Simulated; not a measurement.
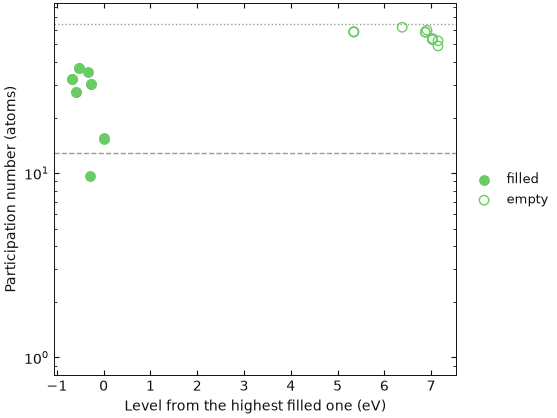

Levels near the gap of a 64-atom cell against the number of atoms over which each spreads (dotted: all atoms; dashed: a fifth of them). Host AlN with Be on a site of Al.

The material is Al₃₁BeN₃₂ (defect cell), 64 atoms in the cell, cell charge −1 e.

DFT, HSE06, PAW, plane waves, one k point, (0.25, 0.25, 0.25), 420 eV cutoff, Fermi-Dirac smearing of 0.01 eV.

### Which of these levels are localised (under the dashed line)?

1 of the 24 levels shown spreads over less than a fifth of the cell: −0.28 eV (filled, over about 10 atoms, mostly N).

### How far apart are the highest filled and the lowest empty level?

The lowest empty level lies 5.35 eV above the highest filled one.

One k point in a finite cell, so levels carry errors of tenths of an eV.

Time and hardware: a run of the HSE06 single point behind this (64 atoms in its input) took 7.5 s of wall time on one NVIDIA GB200 GPU, with 8 threads of Arm Neoverse V2. The host was shared, and the program was a development build.
